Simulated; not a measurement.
# ZnBr₂: crystal structure

ZnBr₂ (space group Pmn2₁, No. 31), a = 3.632 Å, b = 7.201 Å and c = 6.171 Å. Cell and atoms were relaxed with PBEsol.

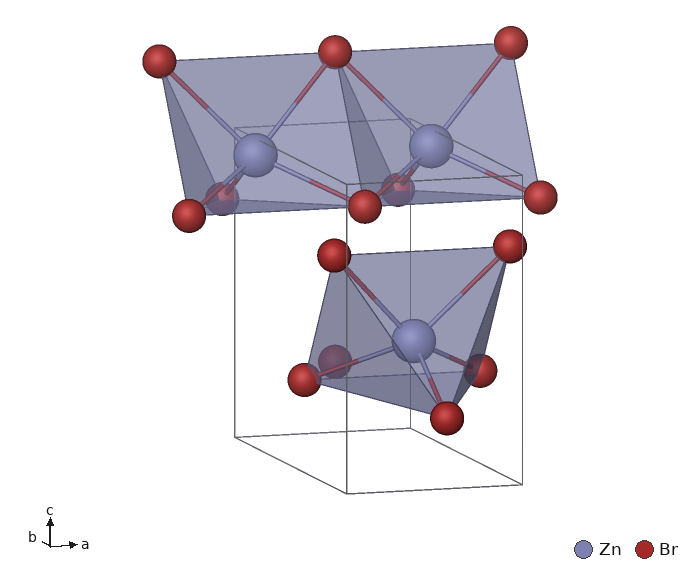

The Zn atoms sit inside the shaded polyhedra. Thin lines mark the conventional cell. Atoms beyond the cell are drawn where they complete the neighbours of those inside.

Each Zn has five Br neighbours, three at 2.45–2.46 Å and two at 2.67 Å, at the corners of a distorted square pyramid. The ZnBr₅ square pyramids share edges and corners with one another. The bonds drawn link the atoms into layers; none run from one layer to the next.

With 2 formula units in a cell of 161.4 Å³ the density is 4.63 g/cm³. The structure was constructed for the calculation and doesn't come from an experiment.

The run (cell relaxation, PBEsol, ZnBr2, 6 atoms, k-mesh 4×4×6, cutoff 420 eV) took 40 s on 8 threads of Intel Xeon 6975P-C (Granite Rapids), shared host.
